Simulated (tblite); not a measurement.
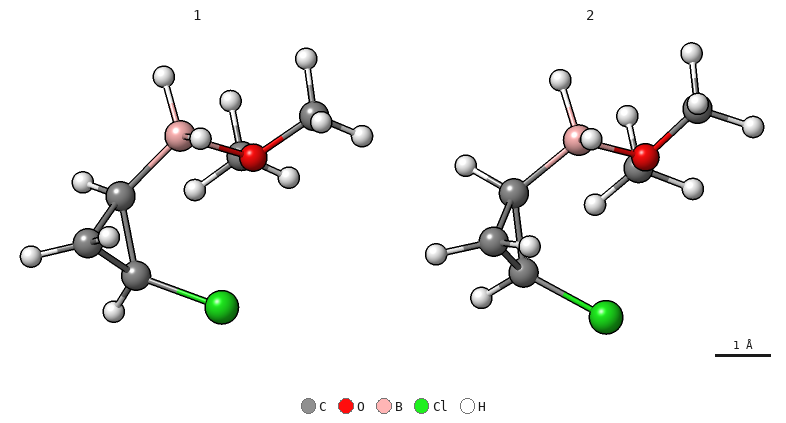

Two geometries of C5H12BClO, drawn at one scale. One is the start of a relaxation, the other its converged end. Style: ball-and-stick. Shown from a free direction.

Computed with tblite 0.8.0, GFN2-xTB geometry optimisation, gas phase. 

**Which of the two is the end point?**

Structure 1 is the relaxed one. An H atom moves most after the best rigid fit: 0.56 Å. Largest moves by element: H 0.56 Å, Cl 0.53 Å, C 0.28 Å, B 0.17 Å, O 0.08 Å. Some distances before and after: B–O 1.451 → 1.663 Å, C–O 1.362 → 1.413 Å, C–H 1.137 → 1.093 Å, C–H 1.124 → 1.083 Å. Bond angles that change, for instance: Cl–C–H 119.8° → 109.3°, O–B–C 114.8° → 105.8°, C–C–H 120.4° → 112.2°. Over 88 geometry steps the energy falls by 21.3 kcal/mol.

The GFN2-xTB geometry optimisation behind this (20 atoms in its input) took 1.1 s (wall time) on one thread of Arm Neoverse N1, with a peak memory of 0.18 GiB. The host was shared with other jobs, which can slow a run.
